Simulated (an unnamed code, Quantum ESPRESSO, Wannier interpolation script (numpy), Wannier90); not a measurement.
# Do two codes agree on the Hall response of free-standing triangular Pd monolayer, spacing 3.069 A?, part 2 of 2

Aim: run one cell of free-standing triangular Pd monolayer, spacing 3.069 A through two programs and see how far the Hall conductivities agree, and at what cost.

unnamed code, and Quantum ESPRESSO with Wannier90; PBEsol, plane waves, spinors with spin–orbit coupling; Wannier interpolation.

So far. Step 4 (Interpolation on dense meshes): On the meshes from coarse to fine the spin Hall component z:xy at 100 K reads 0.128, 0.125 and 0.123 (hbar/e) e²/h. The last step changes it by about 1 %, so at the Fermi energy the sum has settled for this model. Step 5 (The state with spin–orbit coupling, Quantum ESPRESSO): The run ends ferromagnetic, in the typed pattern.

In doubt: a PseudoDojo file used here is known to give poor structures and forces (steps 7, 8, 9), which bears on pressures, cells, forces and phonons.

## (7) Overlaps, projections and spin matrices

Level of this step: PBEsol plane-wave DFT on spinors with spin-orbit coupling, PseudoDojo norm-conserving fully relativistic potentials; Wannier functions (Quantum ESPRESSO).

Overlaps between neighbouring points give spreads and the position operator; the spin matrices serve the spin current.

pw2wan.in

```
&inputpp
  outdir = './tmp', prefix = 'w', seedname = 'w'
  write_mmn = .true., write_amn = .true., write_spn = .true., spn_formatted = .true.
/
```

The run is started by

```console
OMP_NUM_THREADS=1 mpirun -n 2 pw2wannier90.x -in pw2wan.in > pw2wannier90.out
```

Output:

```text
[excerpt: banner, timings and solver notes left out]
[banner, memory and clock lines left out]
     Reading nscf_save data
     ./tmp/w.save/
     IMPORTANT: XC functional enforced from input :
     Exchange-correlation= PBESOL
                           (   1   4  10   8   0   0   0)
     Any further DFT definition will be discarded
     Please, verify this is what you really want
     Reading collected, re-writing distributed wavefunctions
      Spin CASE ( non-collinear )
  Wannier mode is: standalone
  -----------------
  *** Reading nnkp
  -----------------
[...]
0.000000    0.000000    2.280873  1  1  1    1.000000
[... cut ...]
  *** Compute  A projections
  Number of local k points =       25
  AMN calculated
  ---------------
  *** Compute  M
  ---------------
  Number of local k points =       25
  MMN calculated
  ------------------
  *** Compute  Spin
  ------------------
  Number of local k points =       25
  SPIN calculated
  *** Orbital terms are not computed
  *** SHC terms are not computed
  ----------------
  *** Write bands
  ----------------
  *** Plot info is not printed
  *** Parity info is not printed
  ------------
  *** Stop pp
  ------------
     Internal routines:
     Internal routines:
```

## (8) Wannier90

The subspace is chosen for smoothness across the zone with the frozen states kept; with no localisation steps the functions are the projections of the trial orbitals on that subspace.

w.win

```
num_wann = 18
num_bands = 81
exclude_bands = 1-8
dis_win_max = 25.78
dis_froz_max = 0.36
dis_num_iter = 100
dis_conv_tol = 1e-7
dis_mix_ratio = 0.8
num_iter = 0
conv_tol = 1e-6
conv_window = 4
num_print_cycles = 50
guiding_centres = true
spinors = true
spn_formatted = true
write_u_matrices = true
begin projections
f=0.000000,0.000000,0.500000:s;p;d
end projections
begin unit_cell_cart
ang
 3.06900000 0.00000000 0.00000000
 -1.53450000 2.65783200 0.00000000
 0.00000000 0.00000000 14.00000000
end unit_cell_cart
begin atoms_frac
Pd 0.00000000 0.00000000 0.50000000
end atoms_frac
mp_grid = 5 5 1
begin kpoints
 0.0000000000 0.0000000000 0.0000000000
 0.0000000000 0.2000000000 0.0000000000
 0.0000000000 0.4000000000 0.0000000000
 ... (the rest of the uniform mesh)
end kpoints
```

The run is started by

```console
OMP_NUM_THREADS=1 mpirun -n 2 wannier90.x w > wannier90.out
```

Output:

```text
[excerpt: banners, tables of k-points and intermediate centres left out]
                                    SYSTEM
                                    ------
                              Lattice Vectors (Ang)
                    a_1     3.069000   0.000000   0.000000
                    a_2    -1.534500   2.657832   0.000000
                    a_3     0.000000   0.000000  14.000000
                   Unit Cell Volume:     114.19641  (Ang^3)
                        Reciprocal-Space Vectors (Ang^-1)
                    b_1     2.047307   1.182013  -0.000000
[...]
 All done: wannier90 exiting
```

This step gave:

- gauge-invariant spread: 15.94 Å²
- diagonal spread: 6.16e-5 Å²
- off-diagonal spread: 10.80 Å²
- total spread: 26.74 Å²

Interpolated by postw90 (geninterp) along a path through the zone, the model misses the run's bands near the Fermi energy by 9 meV r.m.s. (90 meV at most).

## (9) Interpolation on dense meshes

The same sums are made on Wannier90's model.

A script takes Wannier90's subspace and gauge as they are, with no iterations of its own, and reads the exact spin matrices. Pairs of states closer than 0.02 eV are damped in the spin and orbital sums (the key broadening serves the optics alone). Meshes are rounded to multiples of the Wannier mesh, and the results are averaged over the point group, which imposes its zeros and equalities. The cell holds 14.0 Å along the normal, vacuum included. Logs give S/cm of that cell; tables and results give the sheet's conductance, and components with a current or field along the normal have no meaning. The axis is that of the majority spin, which the programs print as a positive magnetization.

berry.in

```
seed = w
model = wannier90
reduce_mesh = true
fermi_energy = -2.63600
temperature = 100
threads = 2
electrons = 10
moments = 0.000 -0.000 0.364
meshes = 60 60 1  130 130 1  195 195 1
outer_window = -5.9 25.78
frozen_window = -5.9 0.36
broadening = 0.2
plane = -0.5 -0.5 -0.0  1 0 0  0 1 0
plane_points = 61
node_window = 0.2
node_mesh = 14
```

The run is started by

```console
python berry.py berry.in
```

Output:

```text
Wannier interpolation of Berry-phase quantities

 bands 81, functions 18, k-points 25 (5 5 1), neighbours 8
 states in the outer window: 70 to 80; frozen: 10 to 14
 subspace: Omega_I = 15.9423 A^2 [...]; least singular value of the projections 2.24e-01; [...]; share on the trial orbitals 0.9914
 total spread 26.7400 A^2
   n      centre (A)                     spread (A^2)
   1    0.0000    0.0000    7.0000     2.1926
   2    0.0000    0.0000    7.0000     2.2024
   3    0.0000    0.0000    7.0000     2.4661
   4    0.0000    0.0000    7.0000     2.4800
   5    0.0000    0.0000    7.0000     2.4549
   6    0.0000    0.0000    7.0000     2.4644
[...]
sums are averaged over 24 operations of the point group (12 with time reversal)
 Fermi level of the model for 10 electrons at 100 K: -2.6331 eV (+3 meV from the typed one)
 model ready after 1 s

 anomalous Hall conductivity at the Fermi level (S/cm)
   mesh            T = 0: yz          zx          xy    |  T: yz          zx          xy       seconds   points summed
   60   60    1          0.0         0.0       489.7  |         0.0         0.0       505.6       1.0      3600
  130  130    1          0.0         0.0       512.4  |         0.0         0.0       505.1       0.5      1750
  195  195    1          0.0         0.0       507.8  |         0.0         0.0       504.0       1.0      3675
 mesh 60 60 1: spin Hall z:xy x:yz y:zx      32.7      -0.4      -2.5; orbital    -318.2    -236.7    -801.1; Nernst   0.000   0.000   1.203
 mesh 130 130 1: spin Hall z:xy x:yz y:zx      32.8      -0.3      -2.5; orbital    -317.3    -236.4    -797.9; Nernst   0.000   0.000   1.164
 mesh 195 195 1: spin Hall z:xy x:yz y:zx      32.3      -0.3      -2.5; orbital    -316.3    -236.4    -797.6; Nernst   0.000   0.000   1.151
 largest part removed by the averaging on the shifted mesh 60 60 1 (noise of model and mesh): ahc 0, shc 0, ohc 4

 at the Fermi level, T = 100 K: states below 10.001, density of states 4.987 /eV a cell
 anomalous Nernst conductivity yz zx xy (A/(m K)):     0.000     0.000     1.151
 plasma energies xx yy zz (eV):    2.193    2.193    0.000
 spin moment of the model (muB):    0.000    0.000    0.321
 orbital moment about the atoms (muB):   0.0000   0.0000   0.1319
 spin Hall conductivity ((hbar/e) S/cm); rows current, columns field
   x         0.0        0.0        0.0
             0.0        0.0       -0.3
             0.0        2.5        0.0
   y         0.0        0.0        0.3
             0.0        0.0        0.0
            -2.5        0.0        0.0
   z         0.0       32.3        0.0
           -32.3        0.0        0.0
             0.0        0.0        0.0
 orbital (atom-centred) Hall conductivity ((hbar/e) S/cm); rows current, columns field
   x         0.0        0.0        0.0
             0.0        0.0     -236.4
             0.0      797.6        0.0
   y         0.0        0.0      236.4
             0.0        0.0        0.0
          -797.6        0.0        0.0
   z         0.0     -316.3        0.0
           316.3        0.0        0.0
             0.0        0.0        0.0
[...]
curvature map on 61 x 61 points: largest |Omega| x y z (A^2)        0.0        0.0       69.7

 touching points of neighbouring bands within 0.2 eV: 28 found (0 s; the search isn't exhaustive)
    k (fractional)              lower band  E-EF (eV)  Chern number
  -0.0571  -0.0662   0.0000       10      -0.191 line or unresolved
   0.4366   0.4390   0.0000        8      -0.155 line or unresolved
  -0.3385   0.2958   0.0000        9      -0.094 line or unresolved
   0.2958  -0.3385   0.0000        9      -0.094 line or unresolved
  -0.1354  -0.1333   0.0000       11      -0.014 line or unresolved
   0.3612  -0.1042   0.0000        9      -0.158 line or unresolved
  -0.1043   0.3612   0.0000        9      -0.158 line or unresolved
  -0.4030  -0.1378   0.0000        8      -0.197 line or unresolved
  -0.1378  -0.4030   0.0000        8      -0.197 line or unresolved
  -0.2720   0.2220   0.0000       11      -0.010 line or unresolved
   0.2220  -0.2720   0.0000       11      -0.010 line or unresolved
   0.3615  -0.2512   0.0000        9      -0.164 line or unresolved
  -0.2516   0.3615   0.0000        9      -0.164 line or unresolved
  -0.2711   0.0756   0.0000       11      -0.011 line or unresolved
   0.0754  -0.2711   0.0000       11      -0.011 line or unresolved
   0.0783  -0.3561   0.0000        9      -0.129 line or unresolved
  -0.3562   0.0784   0.0000        9      -0.129 line or unresolved
  -0.0598  -0.2120   0.0000       11      -0.010 line or unresolved
  -0.2119  -0.0599   0.0000       11      -0.010 line or unresolved
  -0.0451  -0.2948   0.0000        9      -0.096 line or unresolved
  -0.2948  -0.0451   0.0000        9      -0.096 line or unresolved
   0.2501   0.1114   0.0000        9      -0.165 line or unresolved
   0.1114   0.2502   0.0000        9      -0.165 line or unresolved
   0.0998   0.0120   0.0000       10      -0.190 line or unresolved
   0.0120   0.0998   0.0000       10      -0.190 line or unresolved
   0.2717  -0.0389   0.0000       11      -0.009 line or unresolved
  -0.0390   0.2717   0.0000       11      -0.009 line or unresolved
   0.1801   0.0901   0.0000       11      -0.012 line or unresolved

 done after 4 s
```

Run time: 4.7 s. Hardware: 2 threads; peak memory 0.16 GiB.

The model follows the run's bands within 1.5 eV of the Fermi energy to 9 meV r.m.s. and 90 meV at worst, inside the 50 and 400 meV that were set as limits.

On the meshes from coarse to fine the Hall conductance at 100 K reads 1.827, 1.825 and 1.821 e²/h. The last step changes it by under 1 %, so at the Fermi energy the sum has settled for this model.

On the meshes from coarse to fine the spin Hall component z:xy at 100 K reads 0.118, 0.119 and 0.117 (hbar/e) e²/h. The last step changes it by about 2 %, so at the Fermi energy the sum has settled for this model.

## (10) Side by side

Potentials: norm-conserving in the unnamed code, norm-conserving in Quantum ESPRESSO (the same PseudoDojo files). Cutoffs 890 and 952.4 eV, self-consistent meshes 8×8×1 and 8×8×1, smearing 0.05 and 0.05 eV.

```
                                              quantity   unnamed  Quantum ESPRESSO
                          Hall conductivity, xy (e²/h)     1.844             1.821
                        Nernst conductivity, xy (nA/K)     1.568             1.611
                spin Hall conductivity ((hbar/e) e²/h)     0.123             0.117
miss along the path near the Fermi energy, r.m.s. (eV)  0.009225             0.009
```

The runs together. The anomalous Hall conductivity by shift of the Fermi energy, zero at the neutral filling:

```
shift of the Fermi energy (eV)  unnamed (e²/h)  Quantum ESPRESSO (e²/h)
                         -1.50          -1.40                    -1.26
                         -1.25         -0.117                   -0.128
                         -1.00          -1.12                    -1.21
                         -0.75          -0.83                   -0.602
                         -0.50          0.437                    0.442
                         -0.25         -0.006                   -0.132
                          0.00           1.84                     1.82
                          0.25           0.09                    0.087
                          0.50          0.061                    0.062
                          0.75          0.045                    0.044
                          1.00          0.033                    0.033
                          1.25          0.023                    0.025
                          1.50          0.017                    0.019
```

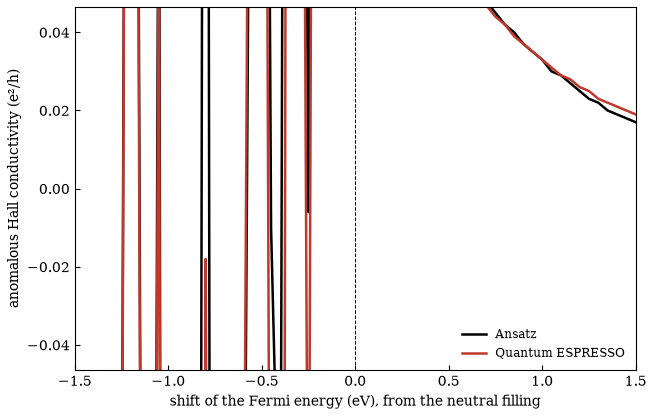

Anomalous Hall conductivity, plotted against shift of the Fermi energy. Below 1 eV the curve runs off the scale.

## (11) A check by hand

The log gives 504.0 S/cm for a cell 14.00 Å high. A sheet's conductance is that value times the height: 504.0 S/cm × 14.00×10⁻⁸ cm = 7.056×10⁻⁵ S. One quantum is e²/h = 3.874×10⁻⁵ S, so the sheet carries 1.821 e²/h, whatever the vacuum.

## (12) Outcome

| Item | Value |
| --- | --- |
| Hall conductivity, xy, the unnamed code | 1.844 e²/h |
| Hall conductivity, xy, Quantum ESPRESSO | 1.821 e²/h |
| spin Hall conductivity, the unnamed code | 0.123 (hbar/e) e²/h |
| spin Hall conductivity, Quantum ESPRESSO | 0.117 (hbar/e) e²/h |

In words: The Hall conductivities, 1.84 and 1.82, differ by 1.2 % of the larger. The spin Hall conductivities, 0.123 and 0.117, differ by 4.9 % of the larger. A shift of the Fermi energy by ±0.1 eV moves the largest component of the unnamed-code model between 0.526 and 2.67 e²/h, so doping, disorder or another functional can change it much. Leaving out the off-diagonal position elements (the tight-binding limit) moves the Hall vector by 4.1 %. Over the scan the two curves (xy) lie furthest apart at a shift of -0.40 eV (-0.107 against -0.633), which is 19 % of the larger curve's peak; it is a single point of the scan and may be an artefact of the mesh. Both models are summed by one script on like meshes, so this tests the states and the Wannier functions, not the sum. The spin operators differ too: projected for the unnamed code, exact for Quantum ESPRESSO. The self-consistent runs give net moments of 0.37 and 0.37 μB a cell. In the results only the spin Hall component with the spin along the moments is given; where spin–orbit splittings are small, it also hangs on the damping of close pairs (0.02 eV here). Only the intrinsic part is computed; wherever there are carriers, scattering adds side-jump and skew parts of either sign. The typed magnetic state was kept; it was not shown to be the lowest, and a real sample may order otherwise. The atoms were not relaxed.

[Logs and program files are shortened in this print: banners, set-up blocks, solver, clock and traceback lines can be left out without a mark of their own.]

[Logs are printed without paths, hosts, clocks, repeated set-up lines and the standing remarks that a program may print on its own settings, such as how far it seeks lower states.]

[Hosts, paths, dates, database ids (printed as entryN), source tags and the programs' standing remarks are cut or masked in the printed files.]

[Where a cell is said to come from a database of computed structures, the database is the Materials Project.]

[Lattice constants of own cells that a recipe calls measured were typed without a cited source.]

[This study's Quantum ESPRESSO runs used version 7.5.]
